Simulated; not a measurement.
**Nudged elastic band, with input and output: BH$_{4}$O$_{2}$F**

BH$_{4}$O$_{2}$F, computed with RKS r2SCAN-D4/def2-SVP.

It belongs to a series of runs on one base structure; here: band between the two ends. Figures and captions count atoms from 1; the log counts them from 0 in places.

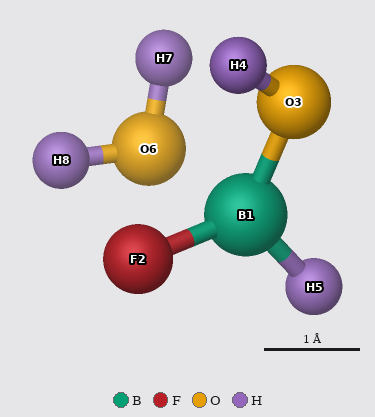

The starting structure (ball-and-stick view, seen at a tilt; atoms are numbered from 1 in the order of the input).

### Results in brief

```tsv
quantity	value
outcome	converged
highest image above the start	0.771 eV
highest image above the end	0.659 eV
hardware	2 threads of AMD EPYC (Zen 5), 32 GiB of memory available, shared host
wall time	55 s (CPU time 1.8 min)
peak memory	0.17 GiB
```

### Notes

Whether the highest image is a saddle point, and of what order, was not checked.

### Input file
```yaml
crystal:
  periodic: [false, false, false]
  atoms:
    - { symbol: B, position_ang: [-0.123532, -0.168481, -0.052265] }
    - { symbol: F, position_ang: [-0.205219, -0.879209, 1.103183] }
    - { symbol: O, position_ang: [1.085857, -0.149779, -0.696544] }
    - { symbol: H, position_ang: [1.757619, -0.612931, -0.1778] }
    - { symbol: H, position_ang: [-1.124722, 0.093133, -0.664059] }
    - { symbol: O, position_ang: [-0.020596, 1.693777, 0.949539] }
    - { symbol: H, position_ang: [0.870979, 1.967304, 0.68766] }
    - { symbol: H, position_ang: [0.071513, 1.400887, 1.868785] }
basis:
  gaussian: { orbitals: def2-SVP }
hamiltonian:
  xc: r2scan
  dispersion: d4
neb:
  order_check: false
  images: 7
  f_tol: 0.03
  max_iterations: 60
  final_atoms:
    - { symbol: B, position_ang: [0.21049628, 0.41792497, -0.25652693] }
    - { symbol: F, position_ang: [-0.55942196, -0.22355086, 2.40739456] }
    - { symbol: O, position_ang: [1.46482594, 0.03321987, -0.59697477] }
    - { symbol: H, position_ang: [1.48511566, -0.76274844, -1.14112001] }
    - { symbol: H, position_ang: [-0.79282269, -0.13372388, -0.62863726] }
    - { symbol: O, position_ang: [0.07290141, 1.52526034, 0.54587892] }
    - { symbol: H, position_ang: [0.93829402, 1.90713495, 0.76076123] }
    - { symbol: H, position_ang: [-0.50748966, 0.58118406, 1.92772325] }
  initial_path:
    images:
      - { positions_ang: [[-0.123532, -0.168481, -0.052265], [-0.205219, -0.879209, 1.103183], [1.085857, -0.149779, -0.696544], [1.757619, -0.612931, -0.1778], [-1.124722, 0.093133, -0.664059], [-0.020596, 1.693777, 0.949539], [0.870979, 1.967304, 0.68766], [0.071513, 1.400887, 1.868785]] }
      - { positions_ang: [[-0.08778736, -0.12725719, -0.04176459], [-0.1732695, -0.65429916, 1.24157523], [1.13423118, -0.11765511, -0.68317288], [1.71345151, -0.70398581, -0.32508519], [-1.08723658, 0.06840895, -0.66406181], [0.00355569, 1.67645663, 0.83958767], [0.75833986, 1.89136893, 0.88035622], [0.05061419, 1.31166377, 1.77106435]] }
      - { positions_ang: [[-0.05204271, -0.08603339, -0.03126418], [-0.14132, -0.42938932, 1.37996745], [1.18260537, -0.08553121, -0.66980175], [1.66928402, -0.79504062, -0.47237039], [-1.04975115, 0.04368489, -0.66406462], [0.02770737, 1.65913627, 0.72963634], [0.64570072, 1.81543385, 1.07305244], [0.02971538, 1.22244053, 1.6733437]] }
      - { positions_ang: [[-0.01629807, -0.04480958, -0.02076377], [-0.10937049, -0.20447948, 1.51835968], [1.23097955, -0.05340732, -0.65643063], [1.62511653, -0.88609543, -0.61965558], [-1.01226573, 0.01896084, -0.66406743], [0.05185906, 1.6418159, 0.61968501], [0.53306159, 1.73949878, 1.26574866], [0.00881656, 1.1332173, 1.57562306]] }
      - { positions_ang: [[0.01944657, -0.00358578, -0.01026336], [-0.07742099, 0.02043036, 1.6567519], [1.27935373, -0.02128343, -0.64305951], [1.58094904, -0.97715024, -0.76694078], [-0.9747803, -0.00576322, -0.66407024], [0.07601074, 1.62449554, 0.50973368], [0.42042245, 1.66356371, 1.45844488], [-0.01208225, 1.04399407, 1.47790241]] }
      - { positions_ang: [[0.067209, 0.10179191, -0.07182925], [-0.19792123, -0.04056495, 1.84441257], [1.32572178, -0.0076576, -0.63153832], [1.5569907, -0.92354979, -0.86048559], [-0.9292909, -0.03775338, -0.65521199], [0.07523341, 1.59968674, 0.51876999], [0.54989034, 1.72445652, 1.28402397], [-0.1359341, 0.92829157, 1.59035762]] }
      - { positions_ang: [[0.11497143, 0.20716959, -0.13339515], [-0.31842147, -0.10156025, 2.03207323], [1.37208983, 0.00596822, -0.62001714], [1.53303235, -0.86994934, -0.95403039], [-0.88380149, -0.06974355, -0.64635375], [0.07445608, 1.57487794, 0.5278063], [0.67935823, 1.78534933, 1.10960306], [-0.25978596, 0.81258906, 1.70281283]] }
      - { positions_ang: [[0.16273385, 0.31254728, -0.19496104], [-0.43892172, -0.16255556, 2.2197339], [1.41845789, 0.01959405, -0.60849595], [1.509074, -0.81634889, -1.0475752], [-0.83831209, -0.10173372, -0.63749551], [0.07367874, 1.55006914, 0.53684261], [0.80882613, 1.84624214, 0.93518214], [-0.38363781, 0.69688656, 1.81526804]] }
      - { positions_ang: [[0.21049628, 0.41792497, -0.25652693], [-0.55942196, -0.22355086, 2.40739456], [1.46482594, 0.03321987, -0.59697477], [1.48511566, -0.76274844, -1.14112001], [-0.79282269, -0.13372388, -0.62863726], [0.07290141, 1.52526034, 0.54587892], [0.93829402, 1.90713495, 0.76076123], [-0.50748966, 0.58118406, 1.92772325]] }
```

Run as:
```bash
dft run input.yaml --threads 2 --pin off --max-ram 3072MiB --backend cpu --events-out ev --progress --plain --runs-dir out
```

### What the program printed
```
Engine: dft, x86_64-unknown-linux-gnu
Functional definition: r2SCAN
  parameter k0 = 0.174
  parameter k1 = 0.065
  parameter a1 = 4.9479
  exchange = r2scan_x(k0 = k0, k1 = k1, a1 = a1)
  correlation = r2scan_c
820 factors; their error is unknown
mean field evaluation 1: about -7538.9373 eV, gradient 6.4e1 eV
mean field evaluation 2: about -7528.6123 eV, gradient 9.9e1 eV
mean field evaluation 4: about -7545.8146 eV, gradient 4.2e0 eV
mean field evaluation 8: about -7545.8467 eV, gradient 1.0e-1 eV
mean field evaluation 16: about -7545.8190 eV, gradient 3.7e-5 eV
mean field -7545.81899680 eV, -277.3037333925 hartree, gradient 3.7e-5 eV, S^2 0.000000; 0 other end points of the search recorded, 0 dependent functions left out
the calculation of the forces begins
reference -7545.81900507 eV, -277.3037336965 hartree; 17, 17 occupied and 59, 59 virtual orbitals, 820 factors
820 factors; their error is unknown
mean field evaluation 32: about -7545.7072 eV, gradient 4.6e-5 eV
mean field -7545.70715217 eV, -277.2996231782 hartree, gradient 4.6e-5 eV, S^2 0.000000; 0 other end points of the search recorded, 0 dependent functions left out
[... from here on the field's lines of each further geometry are left out, up to the last ...]
NEB iter   1: max|band force component| = 2.889e1 eV/Å  barrier→ = 5.8292 eV  barrier← = 5.7167 eV  Δτ_max = 0.2000 Å  (227 SCF iters)
NEB iter   2: max|band force component| = 3.396e0 eV/Å  barrier→ = 2.9132 eV  barrier← = 2.8006 eV  Δτ_max = 0.2000 Å  (228 SCF iters)
NEB iter   3: max|band force component| = 2.333e0 eV/Å  barrier→ = 1.9682 eV  barrier← = 1.8556 eV  Δτ_max = 0.1959 Å  (210 SCF iters)
NEB iter   4: max|band force component| = 1.152e0 eV/Å  barrier→ = 1.2046 eV  barrier← = 1.0920 eV  Δτ_max = 0.1968 Å  (205 SCF iters)
NEB iter   5: max|band force component| = 1.527e0 eV/Å  barrier→ = 0.9760 eV  barrier← = 0.8634 eV  Δτ_max = 0.0978 Å  (204 SCF iters)
NEB iter   6: max|band force component| = 6.345e-1 eV/Å  barrier→ = 0.8149 eV  barrier← = 0.7024 eV  Δτ_max = 0.1062 Å  (190 SCF iters)
NEB iter   7: max|band force component| = 6.938e-1 eV/Å  barrier→ = 0.6961 eV  barrier← = 0.5836 eV  CI = image 4  Δτ_max = 0.1415 Å  (197 SCF iters)
NEB iter   8: max|band force component| = 7.681e-1 eV/Å  barrier→ = 0.8044 eV  barrier← = 0.6918 eV  CI = image 4  Δτ_max = 0.0727 Å  (202 SCF iters)
NEB iter   9: max|band force component| = 2.672e-1 eV/Å  barrier→ = 0.7776 eV  barrier← = 0.6651 eV  CI = image 4  Δτ_max = 0.1428 Å  (191 SCF iters)
NEB iter  10: max|band force component| = 2.256e-1 eV/Å  barrier→ = 0.7731 eV  barrier← = 0.6605 eV  CI = image 4  Δτ_max = 0.0302 Å  (188 SCF iters)
NEB iter  11: max|band force component| = 7.914e-2 eV/Å  barrier→ = 0.7714 eV  barrier← = 0.6588 eV  CI = image 4  Δτ_max = 0.0156 Å  (187 SCF iters)
NEB iter  12: max|band force component| = 7.836e-2 eV/Å  barrier→ = 0.7714 eV  barrier← = 0.6588 eV  CI = image 4  Δτ_max = 0.0063 Å  (185 SCF iters)
the calculation of the forces begins
reference -7545.69790424 eV, -277.2992833229 hartree; 17, 17 occupied and 59, 59 virtual orbitals, 820 factors
820 factors; their error is unknown
mean field -7545.04770794 eV, -277.2753890498 hartree, gradient 8.9e-6 eV, S^2 0.000000; 1 other end points of the search recorded, 0 dependent functions left out
the calculation of the forces begins
reference -7545.04771581 eV, -277.2753893390 hartree; 17, 17 occupied and 59, 59 virtual orbitals, 820 factors
NEB iter  13: max|band force component| = 2.546e-2 eV/Å  barrier→ = 0.7713 eV  barrier← = 0.6587 eV  CI = image 4  Δτ_max = 0.0000 Å  (350 SCF iters)
```

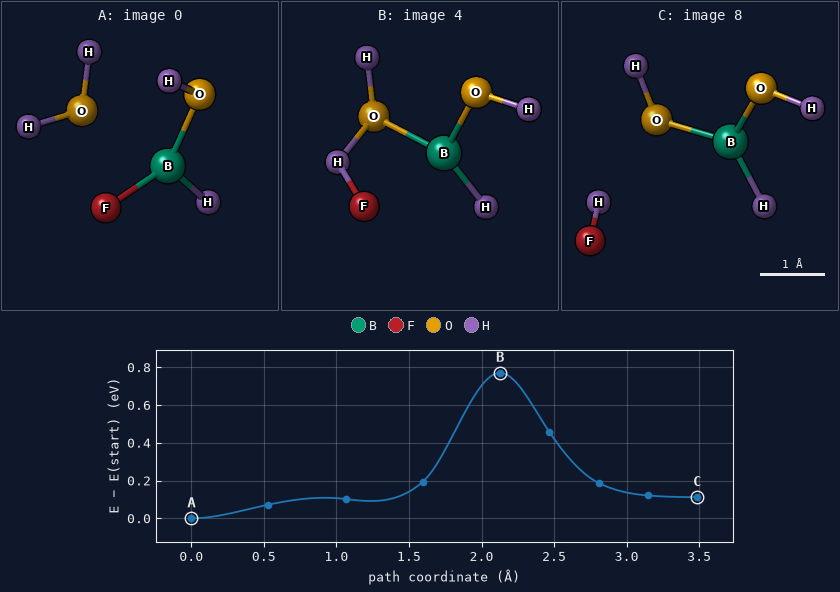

Images of the last band (counted from 0; ball-and-stick, seen at a tilt) above the energy along the path; the line is a cubic interpolation that uses the forces. The highest image is number 4, 0.771 eV above the start and 0.659 eV above the end (the climbing image); the end lies 0.113 eV above the start. The path is 3.49 Å long. The band converged in 13 iterations.

```
Total energy: -7545.06959842 eV, -277.2761935099 hartree
Atom 0 at     0.067087     0.240477     0.052884 Å, force     0.005306     0.006183     0.004656 eV/Å
Atom 1 at    -0.313774    -0.350950     1.608322 Å, force     0.001583    -0.000807    -0.001581 eV/Å
Atom 2 at     1.373478    -0.046181    -0.258774 Å, force    -0.019374    -0.010408    -0.006260 eV/Å
Atom 3 at     1.457512    -0.800163    -0.851780 Å, force     0.014556     0.004498     0.003394 eV/Å
Atom 4 at    -0.870952    -0.073568    -0.635362 Å, force    -0.001854     0.000469    -0.001628 eV/Å
Atom 5 at    -0.031392     1.599534     0.711729 Å, force    -0.004397     0.001194    -0.002032 eV/Å
Atom 6 at     0.864402     1.968695     0.772930 Å, force     0.001999    -0.003623     0.000669 eV/Å
Atom 7 at    -0.234462     0.806857     1.618549 Å, force     0.002180     0.002494     0.002783 eV/Å
Dipole moment:     0.291830     0.165144    -0.101806 e Å
this run last wrote the band of iteration 13 to [file]
```

### The last band as extended XYZ (Å, eV, eV/Å)
```
8
Properties=species:S:1:pos:R:3:forces:R:3 image=0 energy=-7545.84088
B    -0.1235   -0.1685   -0.0523   -0.0095   0.0023  -0.0137
F    -0.2052   -0.8792    1.1032   -0.0079   0.0005   0.0050
O     1.0859   -0.1498   -0.6965   -0.0080   0.0034   0.0051
H     1.7576   -0.6129   -0.1778    0.0101   0.0003  -0.0008
H    -1.1247    0.0931   -0.6641    0.0084  -0.0076  -0.0007
O    -0.0206    1.6938    0.9495    0.0030  -0.0060   0.0210
H     0.8710    1.9673    0.6877   -0.0024   0.0007  -0.0014
H     0.0715    1.4009    1.8688    0.0063   0.0065  -0.0145
8
Properties=species:S:1:pos:R:3:forces:R:3 image=1 energy=-7545.76772
B    -0.0726   -0.0261    0.0582   -0.0158  -0.0068  -0.0499
F    -0.1523   -0.8166    1.1804    0.0377  -0.0188  -0.0218
O     1.1796    0.0317   -0.5662   -0.0375  -0.0014  -0.0982
H     1.6962   -0.7646   -0.4027    0.0388  -0.0073   0.1352
H    -1.0781    0.0677   -0.6084   -0.0470   0.0295   0.0136
O    -0.0373    1.6211    0.8482   -0.0016   0.0085   0.0079
H     0.9098    1.8015    0.7137    0.0118   0.0153   0.0052
H    -0.1334    1.4300    1.7952    0.0135  -0.0190   0.0081
8
Properties=species:S:1:pos:R:3:forces:R:3 image=2 energy=-7545.73820
B    -0.0369   -0.0136    0.1489    0.0130  -0.0102  -0.0216
F    -0.2578   -0.7767    1.2764   -0.0150   0.0524   0.0596
O     1.3063    0.0515   -0.2914    0.0141  -0.0326   0.0137
H     1.5930   -0.7488   -0.7421   -0.0282   0.0080  -0.0400
H    -0.9541   -0.0232   -0.6518    0.0269  -0.0052  -0.0047
O    -0.0548    1.5912    0.8148    0.0022   0.0223  -0.0012
H     0.8953    1.7800    0.6905   -0.0098   0.0438   0.0245
H    -0.1791    1.4845    1.7731   -0.0032  -0.0785  -0.0304
8
Properties=species:S:1:pos:R:3:forces:R:3 image=3 energy=-7545.64653
B     0.0179    0.0433    0.1556   -0.0820  -0.3038   0.1341
F    -0.3001   -0.5391    1.4189    0.0245  -0.2810  -0.2589
O     1.3607   -0.0648   -0.2177   -0.0042  -0.0328   0.0447
H     1.4893   -0.7478   -0.8838    0.0294   0.0825  -0.0425
H    -0.8703   -0.0718   -0.6628   -0.0024   0.0018  -0.0305
O    -0.0533    1.6111    0.7776   -0.0386   0.0306   0.0927
H     0.8668    1.9291    0.7746    0.0076  -0.0582  -0.0037
H    -0.1991    1.1847    1.6561    0.0658   0.5609   0.0642
8
Properties=species:S:1:pos:R:3:forces:R:3 image=4 energy=-7545.06959
B     0.0671    0.2405    0.0529    0.0053   0.0062   0.0047
F    -0.3138   -0.3509    1.6083    0.0016  -0.0008  -0.0016
O     1.3735   -0.0462   -0.2588   -0.0194  -0.0104  -0.0063
H     1.4575   -0.8002   -0.8518    0.0146   0.0045   0.0034
H    -0.8710   -0.0736   -0.6354   -0.0019   0.0005  -0.0016
O    -0.0314    1.5995    0.7117   -0.0044   0.0012  -0.0020
H     0.8644    1.9687    0.7729    0.0020  -0.0036   0.0007
H    -0.2345    0.8069    1.6185    0.0022   0.0025   0.0028
8
Properties=species:S:1:pos:R:3:forces:R:3 image=5 energy=-7545.38228
B     0.1023    0.3657   -0.0641    0.1416   0.4449  -0.4192
F    -0.3217   -0.3430    1.7866   -0.1137   0.0387   0.5882
O     1.3799   -0.0296   -0.3071    0.0372   0.0343  -0.1129
H     1.4400   -0.8130   -0.8636   -0.0109  -0.0643   0.0206
H    -0.8745   -0.0753   -0.6113    0.0342   0.0219   0.0169
O    -0.0129    1.6160    0.6103    0.0665   0.0671  -0.3683
H     0.8723    1.9852    0.7483    0.0424   0.0396  -0.0510
H    -0.2735    0.6386    1.7193   -0.1972  -0.5822   0.3257
8
Properties=species:S:1:pos:R:3:forces:R:3 image=6 energy=-7545.65283
B     0.1387    0.4436   -0.1801    0.0521   0.0998  -0.1476
F    -0.3482   -0.3671    2.0248   -0.0501  -0.0387   0.2903
O     1.3980   -0.0085   -0.3938    0.0299   0.0293  -0.0972
H     1.4268   -0.8408   -0.8784   -0.0024  -0.0271  -0.0113
H    -0.8601   -0.0593   -0.6236    0.0313   0.0237  -0.0322
O     0.0100    1.6281    0.5291    0.0203   0.0155  -0.0994
H     0.8850    1.9951    0.7296    0.0167   0.0078  -0.0118
H    -0.3383    0.5536    1.8107   -0.0979  -0.1103   0.1091
8
Properties=species:S:1:pos:R:3:forces:R:3 image=7 energy=-7545.71939
B     0.1761    0.4471   -0.2415    0.0067  -0.0002  -0.0130
F    -0.4281   -0.3061    2.2641   -0.0151   0.0108   0.0474
O     1.4306    0.0014   -0.4932    0.0087   0.0048  -0.0198
H     1.4466   -0.8291   -0.9825    0.0043   0.0045  -0.0222
H    -0.8274   -0.0738   -0.6542    0.0074  -0.0035  -0.0065
O     0.0404    1.5931    0.5092    0.0042  -0.0073  -0.0025
H     0.9094    1.9607    0.7345    0.0038  -0.0064   0.0021
H    -0.4357    0.5514    1.8822   -0.0201  -0.0026   0.0145
8
Properties=species:S:1:pos:R:3:forces:R:3 image=8 energy=-7545.72832
B     0.2105    0.4179   -0.2565   -0.0032  -0.0082  -0.0079
F    -0.5594   -0.2236    2.4074    0.0002   0.0124  -0.0057
O     1.4648    0.0332   -0.5970   -0.0051  -0.0069  -0.0007
H     1.4851   -0.7627   -1.1411   -0.0022   0.0119   0.0052
H    -0.7928   -0.1337   -0.6286    0.0041  -0.0011   0.0010
O     0.0729    1.5253    0.5459    0.0023  -0.0032   0.0054
H     0.9383    1.9071    0.7608    0.0018   0.0039   0.0029
H    -0.5075    0.5812    1.9277    0.0020  -0.0088  -0.0003
```
